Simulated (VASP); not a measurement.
# SnS and SnSe side by side

SnS and SnSe in single layers of one structure, both calculated in VASP with the PBE functional. They differ in one element alone, S and Se, which stand in one column of the periodic table. Each panel has its zero at its own valence-band top.

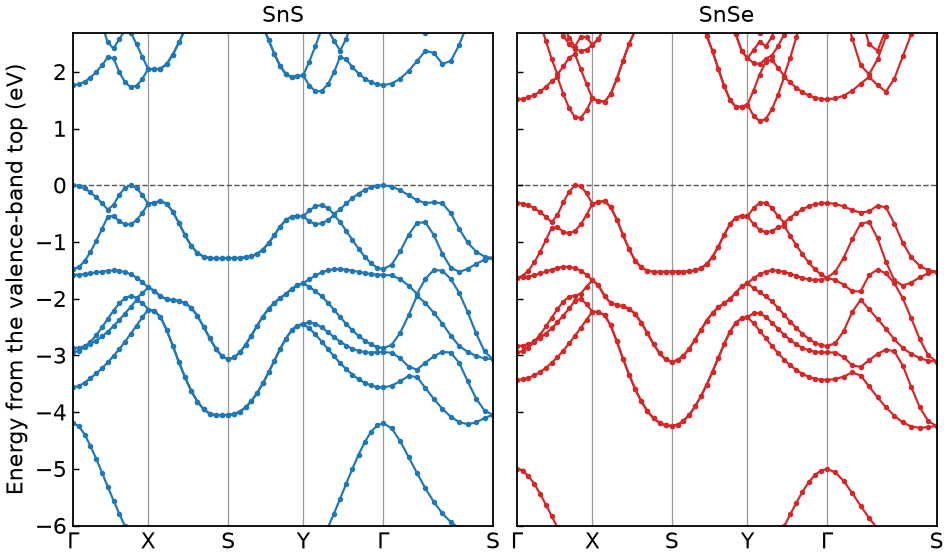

| compound | a (Å) | gap on the path (eV) | kind | valence top | conduction bottom |
| --- | --- | --- | --- | --- | --- |
| SnS | 4.35 | 1.66 | indirect | Γ | between Y and Γ (about 15 % of the way from Y) |
| SnSe | 4.49 | 1.13 | indirect | between X and Γ (about 23 % of the way from X) | between Y and Γ (about 15 % of the way from Y) |

From SnS to SnSe the gap falls, from 1.66 to 1.13 eV. Both gaps are indirect on this path. Spin–orbit coupling is left out, which matters most for the heaviest of them.

Wall times of the underlying runs (VASP, SCF and bands, PBE+D3(BJ), 4 atoms, cutoff 350 eV), on shared hosts:

| formula | k-mesh | hardware | wall time |
| --- | --- | --- | --- |
| SnS | 7×8×1 | 4 MPI ranks of AMD EPYC 9R45 (Zen 5) | 19 s |
| SnSe | 7×7×1 | 4 MPI ranks of AMD EPYC 9R14 (Zen 4) | 34 s |
